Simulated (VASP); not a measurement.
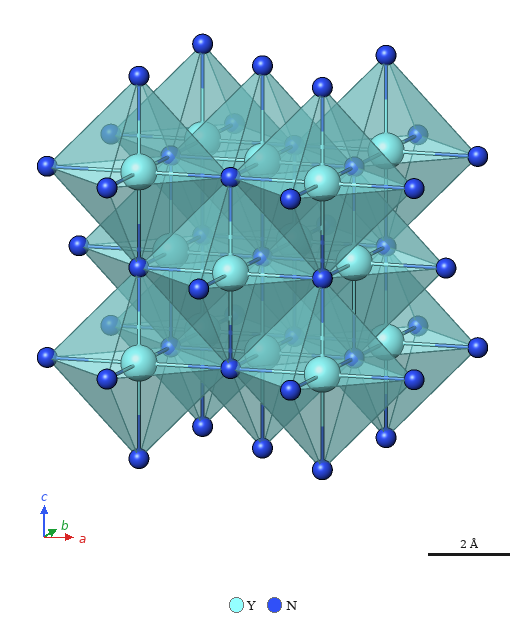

**Figure 1.** The structure as given in the input (polyhedral view of the cell 4 times as large as that of the calculation, set on its symmetry axes, seen slightly off an axis; polyhedra are completed across the faces of the cell).

Single-point calculation of YN

- system: YN (Fm-3m, 2 atoms in the cell)
- method: DFT, plane waves, PAW, settings varied from a PBE run (VASP 6.6.1)

The structure was built on a prototype by a generator. The geometry comes from this level: r2SCAN (a point of a series of strains).

INCAR:
```
ENCUT = 520.000000
SIGMA = 0.020000
GGA = PE
PREC = Accurate
IBRION = -1
ISIF = 2
ISMEAR = -1
NBANDS = 15
NELM = 120
NSW = 0
LCHARG = .FALSE.
LWAVE = .FALSE.
LREAL = .FALSE.
LASPH = .FALSE.
EDIFF = 1e-09
```

KPOINTS:
```
KPOINTS created by Atomic Simulation Environment
0
Gamma
10 10 10
0 0 0
```

POSCAR:
```
Y  N
 1.0000000000000000
     0.0000000000000000    2.4235676611999999    2.4235676611999999
     2.4235676611999999    0.0000000000000000    2.4235676611999999
     2.4235676611999999    2.4235676611999999    0.0000000000000000
 Y   N
   1   1
Cartesian
  0.0000000000000000  0.0000000000000000  0.0000000000000000
  2.4235676611999999  2.4235676611999999  2.4235676611999999
```

Machine: 1 CPU thread, shared host.

Run as:
```bash
mpirun -np 1 vasp_std
```

OSZICAR:
```
N       E                     dE             d eps       ncg     rms          rms(c)
DAV:   1     0.505027849856E+02    0.50503E+02   -0.84173E+03  1410   0.108E+03
DAV:   2    -0.189939384211E+02   -0.69497E+02   -0.64235E+02  1973   0.230E+02
DAV:   3    -0.218447366407E+02   -0.28508E+01   -0.28368E+01  1747   0.397E+01
DAV:   4    -0.218967235989E+02   -0.51987E-01   -0.51980E-01  1699   0.515E+00
DAV:   5    -0.218974827123E+02   -0.75911E-03   -0.75910E-03  1739   0.544E-01    0.326E+01
DAV:   6    -0.184527463641E+02    0.34447E+01   -0.86996E+00  1550   0.249E+01    0.345E+01
DAV:   7    -0.182347760128E+02    0.21797E+00   -0.53757E-01  1775   0.648E+00    0.247E+01
DAV:   8    -0.182324039624E+02    0.23721E-02   -0.23226E-01  2160   0.433E+00    0.990E+00
DAV:   9    -0.182093719381E+02    0.23032E-01   -0.35129E-02  1945   0.194E+00    0.172E+00
DAV:  10    -0.182098051619E+02   -0.43322E-03   -0.40313E-03  1550   0.563E-01    0.387E-01
DAV:  11    -0.182098181897E+02   -0.13028E-04   -0.21477E-04  1782   0.128E-01    0.270E-01
DAV:  12    -0.182098118979E+02    0.62918E-05   -0.13953E-05  1831   0.334E-02    0.792E-02
DAV:  13    -0.182098128606E+02   -0.96265E-06   -0.16933E-06  1494   0.128E-02    0.418E-03
DAV:  14    -0.182098129340E+02   -0.73407E-07   -0.15987E-07  1866   0.340E-03    0.124E-03
DAV:  15    -0.182098128803E+02    0.53642E-07   -0.13128E-08  1704   0.964E-04    0.393E-04
DAV:  16    -0.182098128743E+02    0.60393E-08   -0.59012E-10  1132   0.254E-04    0.174E-04
DAV:  17    -0.182098128683E+02    0.60220E-08   -0.39595E-10   943   0.200E-04    0.231E-04
DAV:  18    -0.182098128645E+02    0.37169E-08   -0.41624E-11   782   0.668E-05    0.276E-05
DAV:  19    -0.182098128654E+02   -0.86925E-09   -0.64213E-12   740   0.224E-05
   1 F= -.18209813E+02 E0= -.18209798E+02  d E =-.300478E-04
```

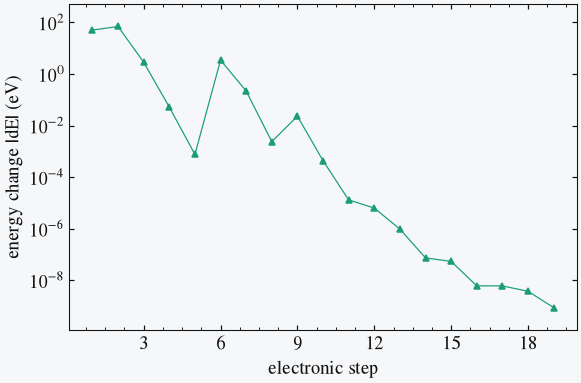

**Figure 2.** Convergence of the self-consistent field: energy change |dE| against the electronic step. It takes 19 electronic steps. The density is held fixed in the first few steps, and dE rises again when its update begins.

Parts of OUTCAR:
```
k-points           NKPTS =     47   k-points in BZ     NKDIM =     47   number of bands    NBANDS=     15

   NELECT =      16.0000    total number of electrons

   dimension x,y,z NGX =    28 NGY =   28 NGZ =   28
   dimension x,y,z NGXF=    56 NGYF=   56 NGZF=   56

  energy-cutoff  :      520.00
  volume of cell :       28.47
      direct lattice vectors                 reciprocal lattice vectors
     0.000000000  2.423567661  2.423567661    -0.206307424  0.206307424  0.206307424
     2.423567661  0.000000000  2.423567661     0.206307424 -0.206307424  0.206307424
     2.423567661  2.423567661  0.000000000     0.206307424  0.206307424 -0.206307424

 k-points in reciprocal lattice and weights: KPOINTS created by Atomic Simulation Env
   0.00000000  0.00000000  0.00000000       0.001
   0.10000000  0.00000000  0.00000000       0.008
   0.20000000  0.00000000  0.00000000       0.008
   0.30000000  0.00000000  0.00000000       0.008
   0.40000000  0.00000000  0.00000000       0.008
   0.50000000  0.00000000  0.00000000       0.004
   0.10000000  0.10000000  0.00000000       0.006
   0.20000000  0.10000000  0.00000000       0.024
   0.30000000  0.10000000  0.00000000       0.024
   0.40000000  0.10000000  0.00000000       0.024
   0.50000000  0.10000000  0.00000000       0.024
  -0.40000000  0.10000000  0.00000000       0.024
  -0.30000000  0.10000000  0.00000000       0.024
  -0.20000000  0.10000000  0.00000000       0.024
  -0.10000000  0.10000000  0.00000000       0.012
   0.20000000  0.20000000  0.00000000       0.006
   0.30000000  0.20000000  0.00000000       0.024
   0.40000000  0.20000000  0.00000000       0.024
   0.50000000  0.20000000  0.00000000       0.024
  -0.40000000  0.20000000  0.00000000       0.024
  -0.30000000  0.20000000  0.00000000       0.024
  -0.20000000  0.20000000  0.00000000       0.012
   0.30000000  0.30000000  0.00000000       0.006
   0.40000000  0.30000000  0.00000000       0.024
   0.50000000  0.30000000  0.00000000       0.024
  -0.40000000  0.30000000  0.00000000       0.024
  -0.30000000  0.30000000  0.00000000       0.012
   0.40000000  0.40000000  0.00000000       0.006
   0.50000000  0.40000000  0.00000000       0.024
  -0.40000000  0.40000000  0.00000000       0.012
   0.50000000  0.50000000  0.00000000       0.003
   0.30000000  0.20000000  0.10000000       0.024
   0.40000000  0.20000000  0.10000000       0.048
   0.50000000  0.20000000  0.10000000       0.048
  -0.40000000  0.20000000  0.10000000       0.024
   0.40000000  0.30000000  0.10000000       0.024
   0.50000000  0.30000000  0.10000000       0.048
  -0.40000000  0.30000000  0.10000000       0.048
  -0.30000000  0.30000000  0.10000000       0.048
  -0.20000000  0.30000000  0.10000000       0.024
   0.50000000  0.40000000  0.10000000       0.024
  -0.40000000  0.40000000  0.10000000       0.048
  -0.30000000  0.40000000  0.10000000       0.024
  -0.40000000  0.50000000  0.10000000       0.012
  -0.40000000  0.40000000  0.20000000       0.024
  -0.30000000  0.40000000  0.20000000       0.024
  -0.30000000  0.50000000  0.20000000       0.012

 E-fermi :   4.3806

 k-point     1 :       0.0000    0.0000    0.0000
  band No.  band energies     occupation
      1     -36.4117      2.00000
      2     -16.0321      2.00000
      3     -16.0321      2.00000
      4     -16.0321      2.00000
      5      -8.6706      2.00000
      6       4.3091      1.94546
      7       4.3091      1.94546
      8       4.3091      1.94546
      9       7.4896      0.00000
     10       7.4896      0.00000
     11       7.4896      0.00000
     12       8.7023      0.00000
     13       9.5345      0.00000
     14       9.5345      0.00000
     15      15.2270      0.00000

 k-point     2 :       0.1000    0.0000    0.0000
  band No.  band energies     occupation
      1     -36.3991      2.00000
      2     -16.1697      2.00000
      3     -16.0408      2.00000
      4     -16.0408      2.00000
      5      -8.4828      2.00000
      6       3.6800      2.00000
      7       3.9577      2.00000
      8       3.9577      2.00000
      9       7.5709      0.00000
     10       7.7422      0.00000
     11       7.7422      0.00000
     12       9.2777      0.00000
     13      10.0582      0.00000
     14      10.0582      0.00000
     15      15.8957      0.00000

 k-point     3 :       0.2000    0.0000    0.0000
  band No.  band energies     occupation
      1     -36.3659      2.00000
      2     -16.5055      2.00000
      3     -16.0635      2.00000
      4     -16.0635      2.00000
      5      -8.0075      2.00000
      6       2.4579      2.00000
      7       3.2480      2.00000
      8       3.2480      2.00000
      9       7.8052      0.00000
     10       8.4136      0.00000
     11       8.4136      0.00000
     12      10.4951      0.00000
     13      11.3079      0.00000
     14      11.3079      0.00000
     15      17.4878      0.00000

 k-point     4 :       0.3000    0.0000    0.0000
  band No.  band energies     occupation
      1     -36.3244      2.00000
      2     -16.8820      2.00000
      3     -16.0912      2.00000
      4     -16.0912      2.00000
      5      -7.4361      2.00000
      6       1.2881      2.00000
      7       2.5860      2.00000
      8       2.5860      2.00000
      9       8.3783      0.00000
     10       9.3751      0.00000
     11       9.3751      0.00000
     12      11.5675      0.00000
     13      12.7917      0.00000
     14      12.7917      0.00000
     15      18.5607      0.00000

 k-point     5 :       0.4000    0.0000    0.0000
  band No.  band energies     occupation
      1     -36.2905      2.00000
      2     -17.1625      2.00000
      3     -16.1134      2.00000
      4     -16.1134      2.00000
      5      -6.9714      2.00000
      6       0.4588      2.00000
      7       2.1459      2.00000
      8       2.1459      2.00000
      9       9.3252      0.00000
     10      10.3669      0.00000
     11      10.3669      0.00000
     12      11.7374      0.00000
     13      14.1235      0.00000
     14      14.1235      0.00000
     15      18.4611      0.00000

 [... the levels of 41 k-points are left out ...]

 k-point    47 :      -0.3000    0.5000    0.2000
  band No.  band energies     occupation
      1     -36.2347      2.00000
      2     -16.7654      2.00000
      3     -16.5898      2.00000
      4     -16.4757      2.00000
      5      -7.7624      2.00000
      6       2.2608      2.00000
      7       2.7663      2.00000
      8       2.8682      2.00000
      9       7.3717      0.00000
     10       9.4123      0.00000
     11      11.8265      0.00000
     12      12.4420      0.00000
     13      13.2877      0.00000
     14      16.7435      0.00000
     15      17.2070      0.00000

  Total        1.0712458      1.0712458      1.0712458      0.0000000      0.0000000     -0.0000000
  in kB       60.2843057     60.2843057     60.2843057      0.0000000      0.0000000     -0.0000000
  external PRESSURE =      60.2843057 kB  Pullay stress =       0.0000000 kB

 POSITION                                       TOTAL-FORCE (eV/Angst)
 -----------------------------------------------------------------------------------
      0.00000      0.00000      0.00000        -0.000000      0.000000      0.000000
      2.42357      2.42357      2.42357         0.000000     -0.000000     -0.000000
 -----------------------------------------------------------------------------------
    total drift:                                0.000000      0.000000      0.000000

  FREE ENERGIE OF THE ION-ELECTRON SYSTEM (eV)
  ---------------------------------------------------
  free  energy   TOTEN  =       -18.2098128654 eV

  energy  without entropy=      -18.2097828176  energy(sigma->0) =      -18.20979784
```

Results in brief:

| quantity | value |
| --- | --- |
| outcome | converged |
| space group (tolerance 0.01 Å) | Fm-3m (225) |
| electrons treated | 16 |
| free energy | −18.2098 eV |
| Fermi energy | 4.381 eV |
| band gap | 0.14 eV |
| pressure | 6.03 GPa |
| largest force (length of the vector) | under 0.001 eV/Å |
| wall time | 29 s |
| peak memory | 0.19 GiB |

Settings chosen away from the usual ones: LASPH = .FALSE.; EDIFF = 1e-09. The cell is under a pressure of 6.0 GPa at this level, so it is not at its equilibrium volume.

Hardware used: one MPI rank of Intel Xeon Platinum 8488C. The machine was shared with other jobs.
